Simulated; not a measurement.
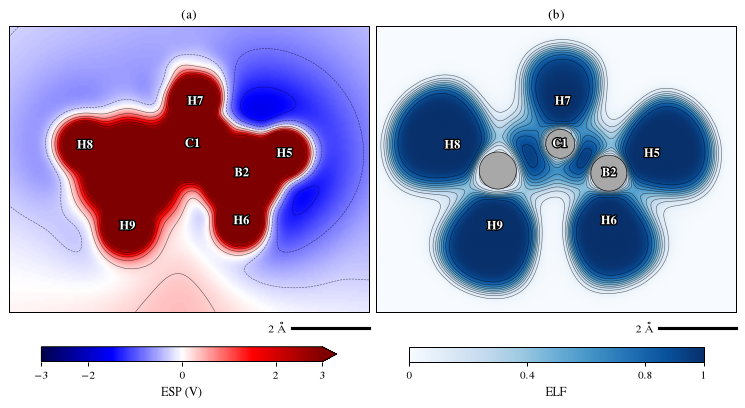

*CH6BKSi. (a) molecular electrostatic potential; (b) electron localisation function on the plane of atoms B2, C1 and H7. Grey discs cover the atomic cores in the ELF map.*

Geometry: r2SCAN-D4/def2-SVP.

Method: isolated molecule in a Gaussian basis; Kohn-Sham density functional theory, functional PBE0.

```yaml
atoms:
  - { symbol: C, position_ang: [-0.2025, -0.3031, 0.4862] }
  - { symbol: B, position_ang: [0.2152, 1.0324, 0.0211] }
  - { symbol: K, position_ang: [2.4768, -0.5968, -0.6749] }
  - { symbol: Si, position_ang: [0.5258, -1.1701, 1.9236] }
  - { symbol: H, position_ang: [-0.4085, 1.7054, -0.7837] }
  - { symbol: H, position_ang: [1.3121, 1.5057, 0.3692] }
  - { symbol: H, position_ang: [-1.1831, -0.6878, 0.1612] }
  - { symbol: H, position_ang: [0.4688, -2.6783, 1.8559] }
  - { symbol: H, position_ang: [2.0236, -0.8786, 1.9821] }
  - { symbol: H, position_ang: [0.0390, -0.8330, 3.3049] }
```

Q: What do the fields say about this system?

A:
- The section cuts through C, B and H sites.
- C–B (1.47 Å): the ELF peaks at about 0.95 between the atoms (localised, covalent bonding).
- C–H (1.10 Å): the ELF climbs to about 1 towards the hydrogen, as it does in any bond to H; a covalent bond by its length.
- B–H (1.22 Å): the ELF climbs to about 1 towards the hydrogen: an ordinary covalent bond to hydrogen.
- Outside the dense part of the molecule the potential is most negative (−1.6 V) near H5.

Run time: the run behind this (10 atoms in its input) needed 6.3 s of wall time on 2 threads of Arm Neoverse V2. Launch command: `dft run input.yaml --threads 2 --pin off --max-ram 4350MiB --events-out events.jsonl --progress --plain --runs-dir runs`. The host was shared, so the time is rough. The program was a development build.
